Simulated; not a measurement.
# Which axis? Three views of NaCl

NaCl (space group P6₃/mmc, No. 194), a = 3.885 Å and c = 6.748 Å. This is the relaxed structure, by PBEsol.

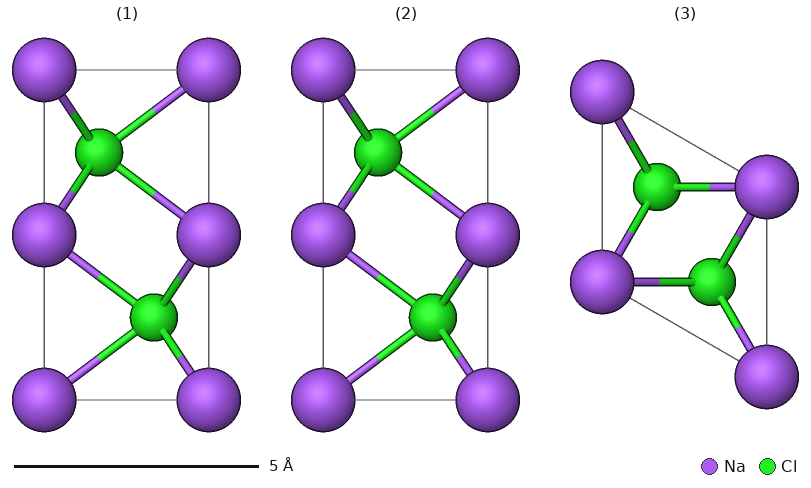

**Which panel looks down c?** Panel (3). Down c the outline of a hexagonal cell is a rhombus with angles of 60° and 120°, 3.88 Å on a side. The other two show rectangles of 3.36 by 6.75 Å, since a and b make an angle of 120° and so one of them is seen foreshortened.

Atoms that lie behind one another merge in such a view: the 14 balls drawn show at 8 places down a, 8 places down b and 6 places down c.

This arrangement was built for the calculation; it isn't taken from a measured crystal.

Measured cost: 1.6 s on 4 threads of Arm Neoverse V2, shared host (cell relaxation, PBEsol, NaCl, 4 atoms, k-mesh 6×6×4, cutoff 420 eV).
